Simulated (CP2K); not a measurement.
# A workflow on C2H7B (BH2Et)

Aim: a geometry optimisation (singlet C2H7B, PM6), then energy and forces (doublet C2H7B−, PM6), then a geometry optimisation (doublet C2H7B−, PM6), then energy and gradient (singlet C2H7B, PM6) of C2H7B. 

Program for the calculation: CP2K 2026.2.

3 further runs of the same task are left out: 1 that didn't finish, 2 set aside as unsound or not needed.

## 1. The system as given

The species is C2H7B (10 atoms), meant as a singlet with charge 0. SMILES: `[H]B([H])CC`. The coordinates come from a GFN2-xTB relaxation. The run starts from this shape.

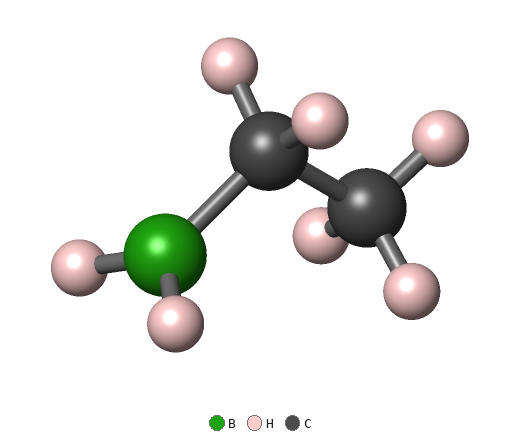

The structure, seen from a chosen angle (boron green, hydrogen pink, carbon dark grey).

## 2. A geometry optimisation at PM6 (run 1)

Contents of molecule.inp:

```
&global
  project_name molecule
  run_type GEO_OPT
  print_level LOW
&end global
# ionic moves
&motion
  &geo_opt
    optimizer LBFGS
    max_iter 100
    max_force 4.5E-04
    rms_force 3.0E-04
  &end geo_opt
  &print
    &trajectory
      &each
        geo_opt 1
      &end each
    &end trajectory
    &forces ON
      &each
        geo_opt 1
      &end each
    &end forces
    &restart OFF
    &end restart
    &restart_history OFF
    &end restart_history
  &end print
&end motion
&force_eval
  method Quickstep
  &dft
    charge 0
    multiplicity 1
    &qs
      method PM6
      eps_default 1.0E-10
      &se
        &coulomb
          cutoff [angstrom] 50
          rc_range [angstrom] 0
        &end coulomb
        &exchange
          cutoff [angstrom] 50
          rc_range [angstrom] 0
        &end exchange
      &end se
    &end qs
    &poisson
      periodic NONE
      poisson_solver ANALYTIC
    &end poisson
    # SCF settings
    &scf
      scf_guess ATOMIC
      eps_scf 1.0E-07
      max_scf 100
      added_mos 2
      &diagonalization
        algorithm STANDARD
      &end diagonalization
      &mixing
        method DIRECT_P_MIXING
        alpha 0.4
      &end mixing
    &end scf
    &print
      &moments
        periodic F
        reference COM
        max_moment 1
      &end moments
      &mulliken OFF
      &end mulliken
      &hirshfeld OFF
      &end hirshfeld
    &end print
  &end dft
  &subsys
    # vacuum box
    &cell
      abc [angstrom] 13 13.8 12.6
      periodic NONE
    &end cell
    &coord
      B      6.811265     7.804270     6.978460
      H      7.980405     7.797930     6.942230
      H      6.239945     8.822470     6.911400
      C      6.018025     6.445300     7.037620
      C      5.858235     5.920000     5.597400
      H      5.019595     6.548430     7.466780
      H      6.541445     5.677800     7.611350
      H      5.314445     4.977530     5.595780
      H      5.309245     6.635100     4.988650
      H      6.831145     5.758070     5.138940
    &end coord
  &end subsys
&end force_eval
```

Started as:

```sh
$ OMP_NUM_THREADS=1 cp2k.psmp -i molecule.inp > molecule.out 2>&1
```

Output:

```text
CP2K| version string:                                       CP2K version 2026.2
[...]
 GLOBAL| Method name                                                        CP2K
[...]
 GLOBAL| Run type                                                        GEO_OPT
[...]
                             - Atoms:                                         10
[...]
                             - Spherical basis functions:                     19
[...]
 Number of electrons:                                                         18
[...]
     1 P_Mix/Diag. 0.40E+00    0.0     0.77299528        -9.0830205886 -9.08E+00
[...]
  *** SCF run converged in    21 steps ***
[...]
 ENERGY| Total FORCE_EVAL ( QS ) energy [hartree]            -14.510842638781611
[...]
 OPT| Step number                                                              1
[...]
 OPT| Total energy [hartree]                                      -14.5116884465
[...]
 OPT| Step number                                                             15
[...]
 OPT| Total energy [hartree]                                      -14.5126383261
[...]
 OPT| Step number                                                             16
[...]
 OPT| Total energy [hartree]                                      -14.5126410895
[...]
 ***                    GEOMETRY OPTIMIZATION COMPLETED                      ***
[...]
    14 DIIS/Diag.  0.38E-07    0.0     0.00000004       -14.5126410895 -2.84E-14
  *** SCF run converged in    14 steps ***
  Core-core repulsion energy [eV]:                            925.15289096692220
  Core Hamiltonian energy [eV]:                              -605.98826513084111
  Two-electron integral energy [eV]:                        -1428.14734659245482
  Electronic energy [eV]:                                   -1320.06193842706853
  Total energy [eV]:                                         -394.90904746014633
  Atomic reference energy [eV]:                               395.18953551224098
  Heat of formation [kcal/mol]:                                 6.46820865408019
[...]
 SE_DIPOLE| Moment [Debye]          0.17241559       0.38002943       0.29517440
 SE_DIPOLE| Derivative [a.u.]       0.00000000       0.00000000       0.00000000
 ENERGY| Total FORCE_EVAL ( QS ) energy [hartree]            -14.512641089548893
[...]
```

It took 0.5 s on 1 thread of Arm Neoverse V2, shared host.

Step by step:

```
step  energy from the first frame kept (eV)  largest force (eV/Å)
   1                                 0.0000                0.3130
   2                                -0.0064                0.1954
   3                                -0.0156                0.1522
   4                                -0.0166                0.3986
   5                                -0.0194                0.1064
   6                                -0.0202                0.0574
   7                                -0.0208                0.0638
   8                                -0.0215                0.0691
   9                                -0.0220                0.2077
  10                                -0.0229                0.0709
  11                                -0.0236                0.0621
  12                                -0.0245                0.0856
  13                                -0.0251                0.1745
  14                                -0.0257                0.0488
  15                                -0.0258                0.0249
  16                                -0.0259                0.0175
  17                                -0.0259                0.0175
```

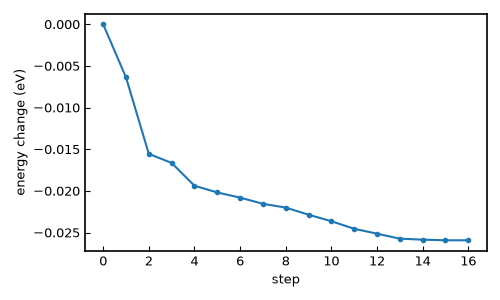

Energy along the run.

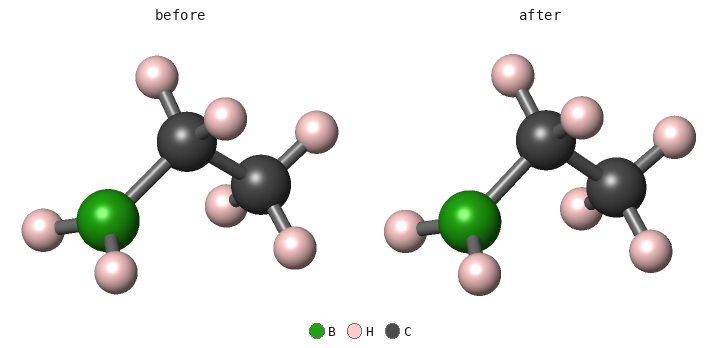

Before and after, at one scale.

After the run. Bond lengths: B1–C4 1.571 Å, C4–C5 1.524 Å, B1–H2 1.183 Å, B1–H3 1.183 Å, C4–H6 1.100 Å, C4–H7 1.100 Å, C5–H8 1.098 Å, C5–H9 1.098 Å, C5–H10 1.098 Å. Some angles: B1–C4–C5 102.8°, B1–C4–H6 112.2°, B1–C4–H7 111.7°, C5–C4–H6 111.4°, C5–C4–H7 111.5°, H2–B1–C4 119.2°, H3–B1–C4 119.4°, C4–C5–H8 110.7°, C4–C5–H9 112.2°, C4–C5–H10 112.2°.

## 3. The doublet anion: energy and forces at PM6 (run 2)

Contents of gas.inp:

```
&FORCE_EVAL
 METHOD QUICKSTEP
 &DFT
  CHARGE -1
  MULTIPLICITY 2
  SPIN_POLARIZED T
  &QS
   METHOD PM6
   EPS_DEFAULT 1.0E-10
   &SE
    &COULOMB
     CUTOFF [angstrom] 50
     RC_RANGE [angstrom] 0
    &END COULOMB
    &EXCHANGE
     CUTOFF [angstrom] 50
     RC_RANGE [angstrom] 0
    &END EXCHANGE
   &END SE
  &END QS
  &POISSON
   PERIODIC NONE
   POISSON_SOLVER ANALYTIC
  &END POISSON
  &SCF
   SCF_GUESS ATOMIC
   EPS_SCF 1.0E-07
   MAX_SCF 100
   ADDED_MOS 8
   &DIAGONALIZATION
    ALGORITHM STANDARD
   &END DIAGONALIZATION
   &MIXING
    METHOD DIRECT_P_MIXING
    ALPHA 0.4
   &END MIXING
  &END SCF
  &PRINT
   &MOMENTS
    PERIODIC F
    REFERENCE COM
    MAX_MOMENT 1
   &END MOMENTS
   &MO ON
    ENERGIES T
    OCCUPATION_NUMBERS T
    NDIGITS 6
    &EACH
     QS_SCF 0
    &END EACH
    ADD_LAST NUMERIC
   &END MO
   &HIRSHFELD OFF
   &END HIRSHFELD
  &END PRINT
 &END DFT
 &SUBSYS
  &CELL
   ABC [angstrom] 13 13.8 12.7
   PERIODIC NONE
  &END CELL
  &COORD
   B      6.800980     7.770427     6.951992
   H      7.982074     7.741736     6.896477
   H      6.205204     8.788864     6.873542
   C      6.006854     6.421082     7.077096
   C      5.886894     5.963840     5.628597
   H      5.017926     6.561402     7.537213
   H      6.549016     5.684162     7.688191
   H      5.343692     5.011136     5.566826
   H      5.332367     6.683196     5.011809
   H      6.867390     5.798558     5.162848
  &END COORD
 &END SUBSYS
 &PRINT
  &FORCES ON
  &END FORCES
 &END PRINT
&END FORCE_EVAL

&GLOBAL
 PROJECT gas
 RUN_TYPE ENERGY_FORCE
 PRINT_LEVEL MEDIUM
&END GLOBAL
```

Started as:

```sh
$ OMP_NUM_THREADS=1 cp2k.psmp gas.inp > gas.out
```

Output:

```text
CP2K| version string:                                       CP2K version 2026.2
[...]
 GLOBAL| Method name                                                        CP2K
[...]
 GLOBAL| Run type                                                   ENERGY_FORCE
[...]
                             - Atoms:                                         10
[...]
                             - Spherical basis functions:                     19
[...]
 Number of electrons:                                                         10
[...]
     1 P_Mix/Diag. 0.40E+00    0.0     0.42986098        -9.1898635099 -9.19E+00
[...]
    22 DIIS/Diag.  0.64E-07    0.0     0.00000007       -14.5203068888 -1.42E-14
  *** SCF run converged in    22 steps ***
  Core-core repulsion energy [eV]:                            925.15289090240572
  Core Hamiltonian energy [eV]:                              -617.70627400676074
  Two-electron integral energy [eV]:                        -1405.12852272232294
  Electronic energy [eV]:                                   -1320.27053536792209
  Total energy [eV]:                                         -395.11764446551649
  Atomic reference energy [eV]:                               395.18953551224098
  Heat of formation [kcal/mol]:                                 1.65784705302625
[...]
 SE_DIPOLE| Moment [Debye]          2.52573355       4.73246706       2.11392022
 SE_DIPOLE| Derivative [a.u.]       0.00000000       0.00000000       0.00000000
 ENERGY| Total FORCE_EVAL ( QS ) energy [hartree]            -14.520306888777302
 FORCES| Atomic forces [hartree/bohr]
 FORCES|   Atom     x               y               z               |f|
 FORCES|      1  3.95800670E-03  8.04943902E-03  5.74480835E-03   1.06518594E-02
 FORCES|      2 -3.15928371E-03  2.96616485E-04 -3.51803859E-06   3.17317936E-03
 FORCES|      3  1.79304035E-03 -2.50783762E-03 -2.37838931E-05   3.08298701E-03
 FORCES|      4  8.83728374E-04  5.22153424E-04 -2.82720752E-03   3.00777699E-03
 FORCES|      5 -7.76760494E-03 -1.44710116E-02 -5.79028468E-03   1.74147426E-02
 FORCES|      6  1.08339205E-03  1.35595770E-03 -4.75477208E-04   1.79956611E-03
 FORCES|      7  5.65937585E-04  1.41533989E-03 -5.87857030E-04   1.63372220E-03
 FORCES|      8  2.61950795E-04  2.33823994E-04 -1.14964556E-03   1.20207187E-03
 FORCES|      9  3.40427725E-03  1.31647590E-03  2.74909887E-03   4.56943727E-03
 FORCES|     10 -1.02344446E-03  3.78904276E-03  2.36386671E-03   4.58171905E-03
 FORCES| Sum    -9.02056208E-17 -2.08166817E-16 -5.65519853E-16
 FORCES| Total atomic force                                       6.09330109E-16
[...]
```

It took 0.24 s on 1 thread of Arm Neoverse V2, shared host.

(Continued in part 2 of 2.)
